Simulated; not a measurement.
# How the atoms of KF vibrate

KF (space group P6₃/mmc, No. 194); a = 4.486 Å and c = 5.275 Å. Drawn is one of the zone-centre modes. The arrows give direction and relative size of each atom's displacement. Modes computed with r²SCAN by linear response (a plane-wave cutoff of 500 eV and 6 × 6 × 4 k-points), at the computed lattice constants.

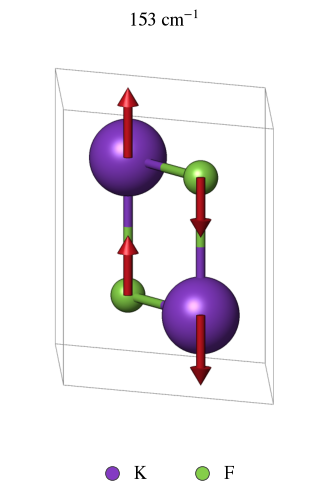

The mode at 153 cm⁻¹: K has 74 % of the kinetic energy. It absorbs no infrared light.

The structure was drawn up for calculations; no measured crystal of this kind stands behind it.

Measured cost: 1.7 min on 4 threads of Arm Neoverse V1, shared host (DFPT phonons, r2SCAN, KF, 4 atoms, k-mesh 6×6×4, cutoff 500 eV).
